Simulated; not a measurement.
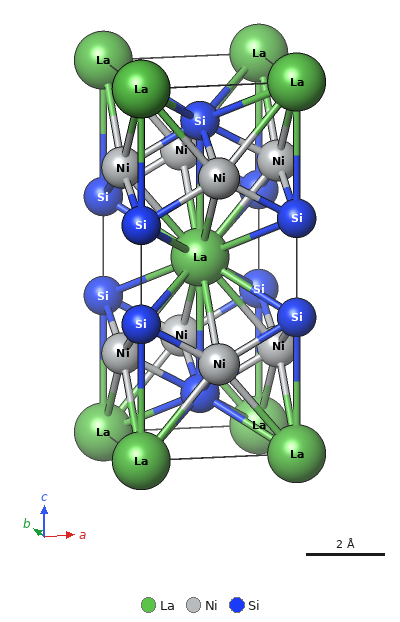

**Figure 1.** The starting structure (ball-and-stick view of the cell 2 times as large as that of the calculation, set on its symmetry axes, seen slightly off an axis). An atom can appear more than once, as a periodic image.

## Geometry relaxation, with input and output: LaNi$_{2}$Si$_{2}$ (part 1 of 2)

LaNi$_{2}$Si$_{2}$ (5 atoms in the cell), computed with DFT, PBE, plane waves, PAW, Ueff = 6 eV on La f, no spin polarisation.

The structure was built on a prototype by a generator; it need not be a known phase.

The program's output:
```
La: projections on atomic orbitals take those of the free atom [Kr 4d10] 4f0 5s2 5p6 5d1 6s2, of charge +0.00 (hamiltonian.pseudopotentials.projection_atoms); the dataset's partial waves leave at most 1.9e-5 of an orbital's norm unspanned inside its sphere
Ni: projections on atomic orbitals take those of the free atom [Ne] 3s2 3p6 3d8 4s2, of charge +0.00 (hamiltonian.pseudopotentials.projection_atoms); the dataset's partial waves leave at most 1.6e-6 of an orbital's norm unspanned inside its sphere
Si: projections on atomic orbitals take those of the free atom [Ne] 3s2 3p2, of charge +0.00 (hamiltonian.pseudopotentials.projection_atoms); the dataset's partial waves leave at most 6.1e-8 of an orbital's norm unspanned inside its sphere
Engine: dft, aarch64-unknown-linux-gnu
Pseudopotentials: kind: paw
Pseudopotential: La, paw, valence charge 11, recommended cutoff 420 eV (normal), La.paw
Pseudopotential: Ni, paw, valence charge 18, recommended cutoff 420 eV (normal), Ni.paw
Pseudopotential: Si, paw, valence charge 4, recommended cutoff 420 eV (normal), Si.paw
Functional definition: PBE
  parameter kappa = 0.804
  parameter beta = 0.06672455060314922
  exchange = pbe_x(kappa = kappa, mu = beta*pi^2/3)
  correlation = pbe_c(beta = beta)
Crystal: 5 atoms, lattice volume = 82.343 Å³
Basis set: ecut = 420 eV, 1645 PW (Γ), exchange–correlation on 80×80×80 points (8 copies of the dense FFT grid, shifted against one another)
Bands: 33, of which v1, the nominal top of the filled ones, is band 28 counted from 1 (27 counted from 0)
Symmetry: 16 space group operations
Space group: I4/mmm (ITA 139), of the structure as read, at distance tolerance 4.4e-5 Å
k-points: 102 of 1000
Non-local potential: La, projectors of the file, l = 0: 3, l = 1: 2, l = 2: 2, l = 3: 3
Non-local potential: Ni, projectors of the file, l = 0: 3, l = 1: 2, l = 2: 3, l = 3: 1
Non-local potential: Si, projectors of the file, l = 0: 2, l = 1: 2, l = 2: 2
PAW form: soft (Blöchl's): semilocal exchange-correlation on the pseudo side does not see the compensation charge
PAW one-centre angular grid: La, 590 points (default); XC on 64 Gauss nodes
PAW one-centre angular grid: Ni, 590 points (default); XC on 64 Gauss nodes
PAW one-centre angular grid: Si, 110 points (default); XC on 64 Gauss nodes
Initial density: superposition of atomic densities (chi_scale 0.1, normalization cell, long waves kept (reshape's long-wave potential 0.00 eV rms))
Initial wavefunctions: pseudopotential atomic-orbital guess
Functional: x = pbe(κ = 0.804, μ = 0.2195149727645171), c = pbe(β = 0.06672455060314922)
SCF iter   1: F=—  HF=-19204.912443 eV  |F-HF|=—  |Δ(HF+E_count)|=         —  Δρ=5.40e-2  dr2=2.05e0  ethr=3.10e-3  ⟨swp⟩=7.6  Hψ=14892  notcnv=0
preconditioner: auto → Kerker (q_TF=auto, 2.551 Å⁻¹)  [metal: Δε(μ)=0.004 eV  Ē_g=7.650 eV  σ=0.050 eV  W_gap=0.05  n_scr=30 (ndim 8)  ℏωp=24.9 eV  f_vac=0.000  D(μ)=3.83/eV (n_scr^D=32)]
SCF iter   2: F=—  HF=-19205.269067 eV  |F-HF|=—  |Δ(HF+E_count)|=   3.57e-1  Δρ=1.01e-1  dr2=5.90e0  ethr=3.10e-3  ⟨swp⟩=3.3  Hψ=7615  notcnv=0  defer=88  recentre
SCF iter   3: F=—  HF=-19204.716438 eV  |F-HF|=—  |Δ(HF+E_count)|=   5.53e-1  Δρ=1.96e-2  dr2=3.21e-1  ethr=3.10e-3  ⟨swp⟩=3.1  Hψ=6199  notcnv=0  defer=67
SCF iter   4: F=—  HF=-19204.693888 eV  |F-HF|=—  |Δ(HF+E_count)|=   2.26e-2  Δρ=1.25e-2  dr2=1.26e-1  ethr=5.83e-4  ⟨swp⟩=2.4  Hψ=4454  notcnv=0  defer=93
SCF iter   5: F=—  HF=-19204.675065 eV  |F-HF|=—  |Δ(HF+E_count)|=   1.88e-2  Δρ=4.31e-3  dr2=1.30e-2  ethr=2.30e-4  ⟨swp⟩=3.3  Hψ=5806  notcnv=0  defer=93
SCF iter   6: F=—  HF=-19204.675435 eV  |F-HF|=—  |Δ(HF+E_count)|=   3.70e-4  Δρ=3.21e-3  dr2=6.69e-3  ethr=2.37e-5  ⟨swp⟩=1.4  Hψ=3629  notcnv=0  defer=92
SCF iter   7: F=—  HF=-19204.674960 eV  |F-HF|=—  |Δ(HF+E_count)|=   4.75e-4  Δρ=5.08e-4  dr2=1.83e-4  ethr=1.22e-5  ⟨swp⟩=2.2  Hψ=4441  notcnv=0  defer=92
SCF iter   8: F=—  HF=-19204.674944 eV  |F-HF|=—  |Δ(HF+E_count)|=   1.58e-5  Δρ=1.61e-4  dr2=2.04e-5  ethr=3.33e-7  ⟨swp⟩=2.0  Hψ=4785  notcnv=0  defer=92
SCF iter   9: F=—  HF=-19204.674940 eV  |F-HF|=—  |Δ(HF+E_count)|=   4.52e-6  Δρ=3.23e-5  dr2=5.86e-7  ethr=3.72e-8  ⟨swp⟩=2.0  Hψ=4518  notcnv=0  defer=92
SCF iter  10: F=-19204.674940 eV  HF=-19204.674940 eV  |F-HF|=4.99e-9  |Δ(HF+E_count)|=   2.92e-8  Δρ=3.64e-6  dr2=1.29e-8  ethr=1.82e-10  ⟨swp⟩=11.7  Hψ=18388  notcnv=0
SCF 1 converged in 10 iterations: F = -19204.674940 eV  dr2 = 1.29e-8
  greatest PAW one-centre occupation: 1.001 electrons in one spin orbital (limit 2), on the Ni atom at site 2 (counted from 0), in its partial waves of l = 1
relax step   1: F+E_penalty+E_count = -19204.67493974 eV  Δ(F+E_penalty+E_count) = +0.000e0 eV  max|allowed force component| = 2.665e-2 eV/Å  Δτ_max = 0.0000 Å  P = +0.835 GPa  Ω = 82.343 Å³  (10 SCF iters, dr2 threshold 1.00e-7 eV, accepted)
Crystal: 5 atoms, lattice volume = 82.985 Å³
Basis set: ecut = 420 eV, 1653 PW (Γ), exchange–correlation on 80×80×80 points (8 copies of the dense FFT grid, shifted against one another)
Initial density: handed on by an earlier stage of this run
Initial wavefunctions: those handed on with the density
iter 1 solved again at ethr=7.89e-6 eV; its pass at ethr=3.10e-3 eV (dr2=4.34e-3 eV) is discarded
SCF iter   1: F=—  HF=-19204.677002 eV  |F-HF|=—  |Δ(HF+E_count)|=         —  Δρ=2.19e-3  dr2=4.23e-3  ethr=7.89e-6  ⟨swp⟩=2.6  Hψ=20358  notcnv=0
preconditioner: auto → Kerker (q_TF=auto, 2.548 Å⁻¹)  [metal: Δε(μ)=0.011 eV  Ē_g=7.742 eV  σ=0.050 eV  W_gap=0.12  n_scr=30 (ndim 8)  ℏωp=24.8 eV  f_vac=0.000  D(μ)=4.07/eV (n_scr^D=32)]
SCF iter   2: F=—  HF=-19204.677502 eV  |F-HF|=—  |Δ(HF+E_count)|=   5.00e-4  Δρ=3.94e-3  dr2=8.35e-3  ethr=7.69e-6  ⟨swp⟩=2.0  Hψ=5149  notcnv=0
SCF iter   3: F=—  HF=-19204.676771 eV  |F-HF|=—  |Δ(HF+E_count)|=   7.31e-4  Δρ=1.70e-3  dr2=1.41e-3  ethr=7.69e-6  ⟨swp⟩=1.5  Hψ=3598  notcnv=0
SCF iter   4: F=—  HF=-19204.676583 eV  |F-HF|=—  |Δ(HF+E_count)|=   1.88e-4  Δρ=1.16e-4  dr2=1.01e-5  ethr=2.56e-6  ⟨swp⟩=2.0  Hψ=4452  notcnv=0
SCF iter   5: F=—  HF=-19204.676584 eV  |F-HF|=—  |Δ(HF+E_count)|=   4.91e-7  Δρ=1.16e-4  dr2=8.39e-6  ethr=1.83e-8  ⟨swp⟩=2.3  Hψ=5521  notcnv=0
SCF iter   6: F=—  HF=-19204.676583 eV  |F-HF|=—  |Δ(HF+E_count)|=   8.45e-7  Δρ=4.59e-5  dr2=1.34e-6  ethr=1.53e-8  ⟨swp⟩=2.0  Hψ=4650  notcnv=0
SCF iter   7: F=-19204.676583 eV  HF=-19204.676583 eV  |F-HF|=5.15e-8  |Δ(HF+E_count)|=   1.03e-7  Δρ=9.23e-6  dr2=5.20e-8  ethr=9.09e-10  ⟨swp⟩=6.4  Hψ=15446  notcnv=0
SCF 2 converged in 7 iterations: F = -19204.676583 eV  dr2 = 5.20e-8
relax step   2: F+E_penalty+E_count = -19204.67658267 eV  Δ(F+E_penalty+E_count) = -1.643e-3 eV  max|allowed force component| = 9.607e-3 eV/Å  Δτ_max = 0.0059 Å  P = -0.058 GPa  Ω = 82.985 Å³  energy of the carried Pulay correction = -1.108e-4 eV  (7 SCF iters, dr2 threshold 5.00e-7 eV, accepted)
Crystal: 5 atoms, lattice volume = 82.964 Å³
iter 1 solved again at ethr=1.94e-8 eV; its pass at ethr=3.10e-3 eV (dr2=1.06e-5 eV) is discarded
SCF iter   1: F=—  HF=-19204.676601 eV  |F-HF|=—  |Δ(HF+E_count)|=         —  Δρ=1.20e-4  dr2=1.04e-5  ethr=1.94e-8  ⟨swp⟩=2.0  Hψ=20046  notcnv=0
preconditioner: auto → Kerker (q_TF=auto, 2.548 Å⁻¹)  [metal: Δε(μ)=0.022 eV  Ē_g=7.736 eV  σ=0.050 eV  W_gap=0.24  n_scr=30 (ndim 8)  ℏωp=24.8 eV  f_vac=0.000  D(μ)=4.02/eV (n_scr^D=32)]
SCF iter   2: F=—  HF=-19204.676602 eV  |F-HF|=—  |Δ(HF+E_count)|=   1.52e-6  Δρ=2.05e-4  dr2=2.36e-5  ethr=1.89e-8  ⟨swp⟩=2.1  Hψ=4878  notcnv=0  recentre
SCF iter   3: F=—  HF=-19204.676600 eV  |F-HF|=—  |Δ(HF+E_count)|=   2.41e-6  Δρ=2.19e-5  dr2=4.99e-7  ethr=1.89e-8  ⟨swp⟩=2.0  Hψ=4615  notcnv=0
SCF iter   4: F=—  HF=-19204.676600 eV  |F-HF|=—  |Δ(HF+E_count)|=   1.10e-7  Δρ=1.49e-5  dr2=1.27e-7  ethr=9.07e-10  ⟨swp⟩=2.2  Hψ=5894  notcnv=0
SCF iter   5: F=-19204.676600 eV  HF=-19204.676600 eV  |F-HF|=6.91e-9  |Δ(HF+E_count)|=   1.24e-8  Δρ=3.21e-6  dr2=6.33e-9  ethr=2.83e-11  ⟨swp⟩=4.2  Hψ=16350  notcnv=0
SCF 3 converged in 5 iterations: F = -19204.676600 eV  dr2 = 6.33e-9
relax step   3: F+E_penalty+E_count = -19204.67659981 eV  Δ(F+E_penalty+E_count) = -1.714e-5 eV  max|allowed force component| = 7.471e-3 eV/Å  Δτ_max = 0.0001 Å  P = -0.022 GPa  Ω = 82.964 Å³  energy of the carried Pulay correction = -1.072e-4 eV  (5 SCF iters, dr2 threshold 1.56e-8 eV, accepted)
Crystal: 5 atoms, lattice volume = 82.954 Å³
iter 1 solved again at ethr=5.16e-8 eV; its pass at ethr=3.10e-3 eV (dr2=2.84e-5 eV) is discarded
SCF iter   1: F=—  HF=-19204.676613 eV  |F-HF|=—  |Δ(HF+E_count)|=         —  Δρ=1.08e-4  dr2=2.80e-5  ethr=5.16e-8  ⟨swp⟩=2.1  Hψ=17927  notcnv=0
preconditioner: auto → Kerker (q_TF=auto, 2.548 Å⁻¹)  [metal: Δε(μ)=0.019 eV  Ē_g=7.739 eV  σ=0.050 eV  W_gap=0.21  n_scr=30 (ndim 8)  ℏωp=24.8 eV  f_vac=0.000  D(μ)=4.01/eV (n_scr^D=32)]
SCF iter   2: F=—  HF=-19204.676610 eV  |F-HF|=—  |Δ(HF+E_count)|=   3.14e-6  Δρ=1.25e-4  dr2=1.12e-5  ethr=5.09e-8  ⟨swp⟩=1.3  Hψ=3410  notcnv=0
SCF iter   3: F=—  HF=-19204.676609 eV  |F-HF|=—  |Δ(HF+E_count)|=   6.34e-7  Δρ=2.04e-4  dr2=3.43e-5  ethr=2.03e-8  ⟨swp⟩=2.5  Hψ=5777  notcnv=0  recentre
SCF iter   4: F=—  HF=-19204.676607 eV  |F-HF|=—  |Δ(HF+E_count)|=   2.26e-6  Δρ=1.85e-5  dr2=1.69e-7  ethr=2.03e-8  ⟨swp⟩=2.0  Hψ=4649  notcnv=0
SCF iter   5: F=—  HF=-19204.676602 eV  |F-HF|=—  |Δ(HF+E_count)|=   4.48e-6  Δρ=2.18e-6  dr2=4.99e-9  ethr=3.08e-10  ⟨swp⟩=2.3  Hψ=5704  notcnv=0
SCF iter   6: F=—  HF=-19204.676602 eV  |F-HF|=—  |Δ(HF+E_count)|=  5.64e-10  Δρ=4.18e-6  dr2=1.13e-8  ethr=6.34e-12  ⟨swp⟩=5.5  Hψ=14941  notcnv=0
SCF iter   7: F=-19204.676602 eV  HF=-19204.676602 eV  |F-HF|=1.46e-11  |Δ(HF+E_count)|=  9.20e-10  Δρ=1.90e-7  dr2=2.78e-11  ethr=6.34e-12  ⟨swp⟩=3.3  Hψ=13652  notcnv=0
SCF 4 converged in 7 iterations: F = -19204.676602 eV  dr2 = 2.78e-11
relax step   4: F+E_penalty+E_count = -19204.67660214 eV  Δ(F+E_penalty+E_count) = -2.328e-6 eV  max|allowed force component| = 7.249e-3 eV/Å  Δτ_max = 0.0018 Å  P = +0.022 GPa  Ω = 82.954 Å³  energy of the carried Pulay correction = -1.054e-4 eV  (7 SCF iters, dr2 threshold 3.49e-9 eV, accepted)
Crystal: 5 atoms, lattice volume = 82.960 Å³
iter 1 solved again at ethr=4.13e-8 eV; its pass at ethr=3.10e-3 eV (dr2=2.27e-5 eV) is discarded
SCF iter   1: F=—  HF=-19204.676619 eV  |F-HF|=—  |Δ(HF+E_count)|=         —  Δρ=1.16e-4  dr2=2.13e-5  ethr=4.13e-8  ⟨swp⟩=2.2  Hψ=20012  notcnv=0
preconditioner: auto → Kerker (q_TF=auto, 2.548 Å⁻¹)  [metal: Δε(μ)=0.022 eV  Ē_g=7.737 eV  σ=0.050 eV  W_gap=0.25  n_scr=30 (ndim 8)  ℏωp=24.8 eV  f_vac=0.000  D(μ)=3.99/eV (n_scr^D=32)]
SCF iter   2: F=—  HF=-19204.676620 eV  |F-HF|=—  |Δ(HF+E_count)|=   4.19e-7  Δρ=2.01e-4  dr2=1.99e-5  ethr=3.87e-8  ⟨swp⟩=2.0  Hψ=4544  notcnv=0
SCF iter   3: F=—  HF=-19204.676618 eV  |F-HF|=—  |Δ(HF+E_count)|=   1.82e-6  Δρ=6.26e-5  dr2=7.00e-6  ethr=3.62e-8  ⟨swp⟩=2.0  Hψ=4592  notcnv=0
SCF iter   4: F=—  HF=-19204.676613 eV  |F-HF|=—  |Δ(HF+E_count)|=   4.68e-6  Δρ=1.51e-5  dr2=4.39e-7  ethr=1.27e-8  ⟨swp⟩=2.1  Hψ=4492  notcnv=0
SCF iter   5: F=—  HF=-19204.676610 eV  |F-HF|=—  |Δ(HF+E_count)|=   3.08e-6  Δρ=1.23e-5  dr2=1.48e-7  ethr=7.97e-10  ⟨swp⟩=2.0  Hψ=5971  notcnv=0
SCF iter   6: F=-19204.676610 eV  HF=-19204.676610 eV  |F-HF|=1.91e-9  |Δ(HF+E_count)|=   1.96e-8  Δρ=2.23e-6  dr2=2.89e-9  ethr=5.97e-12  ⟨swp⟩=4.9  Hψ=16673  notcnv=0
SCF 5 converged in 6 iterations: F = -19204.676610 eV  dr2 = 2.89e-9
relax step   5: F+E_penalty+E_count = -19204.67661019 eV  Δ(F+E_penalty+E_count) = -8.051e-6 eV  max|allowed force component| = 3.439e-5 eV/Å  Δτ_max = 0.0009 Å  P = +0.002 GPa  Ω = 82.960 Å³  energy of the carried Pulay correction = -1.064e-4 eV  (6 SCF iters, dr2 threshold 3.28e-9 eV, accepted)
Initial wavefunctions: pseudopotential atomic-orbital guess (no wavefunctions were taken with the density)
iter 1 solved again at ethr=3.18e-6 eV; its pass at ethr=3.10e-3 eV (dr2=1.75e-3 eV) is discarded
SCF iter   1: F=—  HF=-19204.676613 eV  |F-HF|=—  |Δ(HF+E_count)|=         —  Δρ=1.79e-4  dr2=5.51e-7  ethr=3.18e-6  ⟨swp⟩=2.9  Hψ=23775  notcnv=0
eigensolver tolerance schedule: the retry pair's looser diagonalisation over-reported the residual by 3174.82 of it (diagonalisation noise at an unbounded share of the residual, at the tolerance the schedule requests for it); recorded, not acted on — ethr = c·dr2/N_el stays at c = 1.0e-1
preconditioner: auto → Kerker (q_TF=auto, 2.548 Å⁻¹)  [metal: Δε(μ)=0.022 eV  Ē_g=7.737 eV  σ=0.050 eV  W_gap=0.25  n_scr=30 (ndim 8)  ℏωp=24.8 eV  f_vac=0.000  D(μ)=4.00/eV (n_scr^D=32)]
SCF iter   2: F=—  HF=-19204.676684 eV  |F-HF|=—  |Δ(HF+E_count)|=   7.07e-5  Δρ=9.17e-5  dr2=2.73e-7  ethr=1.00e-9  ⟨swp⟩=2.9  Hψ=7638  notcnv=0
SCF iter   3: F=—  HF=-19204.676708 eV  |F-HF|=—  |Δ(HF+E_count)|=   2.47e-5  Δρ=4.57e-5  dr2=8.58e-7  ethr=4.97e-10  ⟨swp⟩=2.0  Hψ=4732  notcnv=0  recentre
SCF iter   4: F=—  HF=-19204.676710 eV  |F-HF|=—  |Δ(HF+E_count)|=   2.06e-6  Δρ=3.12e-6  dr2=5.20e-9  ethr=4.97e-10  ⟨swp⟩=2.0  Hψ=4583  notcnv=0
SCF iter   5: F=—  HF=-19204.676710 eV  |F-HF|=—  |Δ(HF+E_count)|=   3.98e-9  Δρ=1.62e-6  dr2=1.78e-9  ethr=9.46e-12  ⟨swp⟩=2.0  Hψ=4650  notcnv=0
SCF iter   6: F=-19204.676710 eV  HF=-19204.676710 eV  |F-HF|=3.64e-12  |Δ(HF+E_count)|=  8.73e-11  Δρ=1.38e-7  dr2=1.28e-11  ethr=1.00e-12  ⟨swp⟩=5.1  Hψ=17517  notcnv=0
SCF 6 converged in 6 iterations: F = -19204.676710 eV  dr2 = 1.28e-11
relax step   6: F+E_penalty+E_count = -19204.67671032 eV  Δ(F+E_penalty+E_count) = -1.001e-4 eV  max|allowed force component| = 8.072e-5 eV/Å  Δτ_max = 0.0000 Å  P = +0.002 GPa  Ω = 82.960 Å³  stress off target by 2.96e-3 GPa  SCF on the basis re-selected at this cell (its energy is not comparable with the rows above)  (6 SCF iters)
```

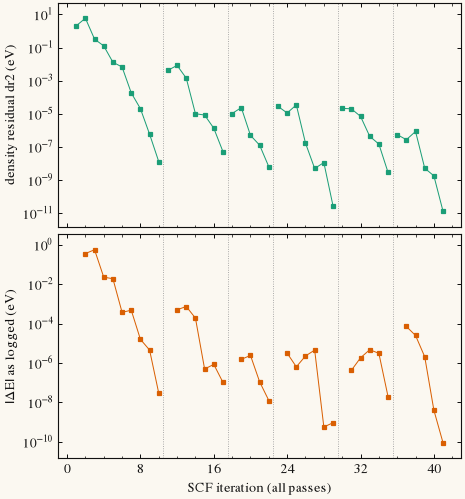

**Figure 2.** Convergence of the self-consistent field: density residual dr2 and size of the energy change against the SCF iteration. The dotted lines part the SCF passes of the relaxation: geometry steps, rejected trials and re-solves on a re-selected basis. The 6 passes take 5 to 10 iterations each, 41 in all.

Timing: the run behind this (5 atoms in its input) took 21 s (wall time) on 8 threads of Arm Neoverse V2, with a peak memory of 0.93 GiB. Launch command: `dft run input.yaml --threads 8 --pin off --max-ram 14336MiB --backend cpu --events-out ev --progress --plain --runs-dir out`. The host was shared with other jobs. The program was a development build.
